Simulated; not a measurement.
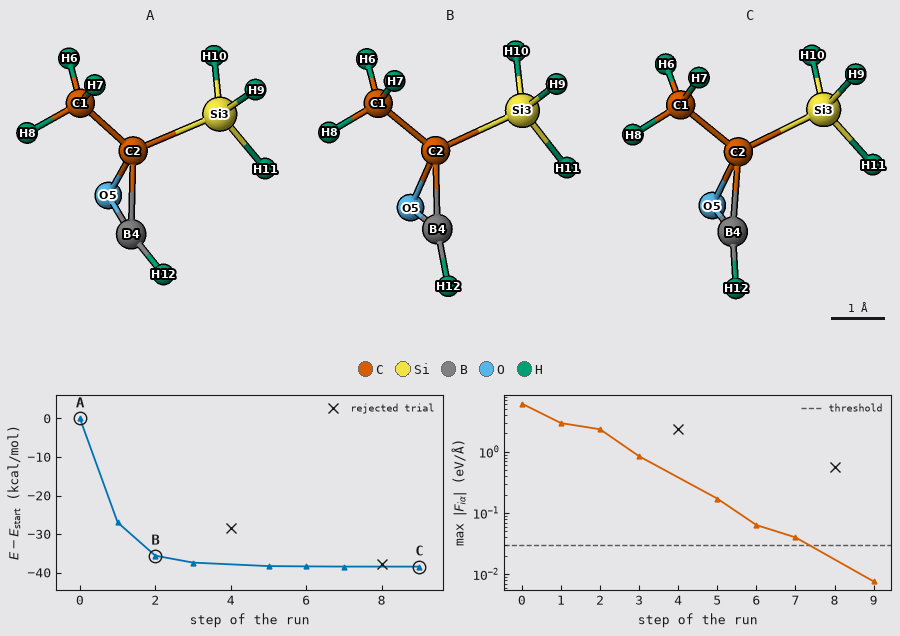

Frames of a relaxation of C2H7BOSi (coarse preliminary run), marked on the history of the run. A ball-and-stick model, seen at a tilt.

The start comes from a force field.

Computed with RKS PBE-D4/def2-SVP. Settings: force threshold 0.03 eV/Å; at most 200 steps.

### Describe the path.

The atom that moves furthest after the best rigid fit is H12 (0.60 Å). Largest moves by element: H 0.60 Å, O 0.21 Å, C 0.14 Å, B 0.13 Å, Si 0.12 Å. Near-neighbour distances that change, for instance: C2–O5 1.361 → 1.571 Å, B4–O5 1.526 → 1.336 Å, C2–B4 1.625 → 1.536 Å, B4–H12 1.124 → 1.205 Å. Among the angles between lasting bonds that change: C2–B4–H12 138.7° → 156.7°, C2–B4–O5 51.1° → 65.9°, O5–B4–H12 152.1° → 137.3°. Among other motions, torsion angles change about B4–O5 by about 60°. Over 7 accepted moves (9 points after the start) the energy falls by 38.4 kcal/mol. Largest force component: 6.1 eV/Å at the start, 0.0076 eV/Å at the end. The line search rejected the trial steps at points 4, 8 of the run, counted from 0. Cost: 5 s on 4 threads of AMD EPYC 9R45, with other jobs on the host. From step 0 to 2: H12 moves most (0.37 Å), energy −35.6 kcal/mol. From step 2 to 9: H12 moves most (0.25 Å), energy −2.83 kcal/mol.
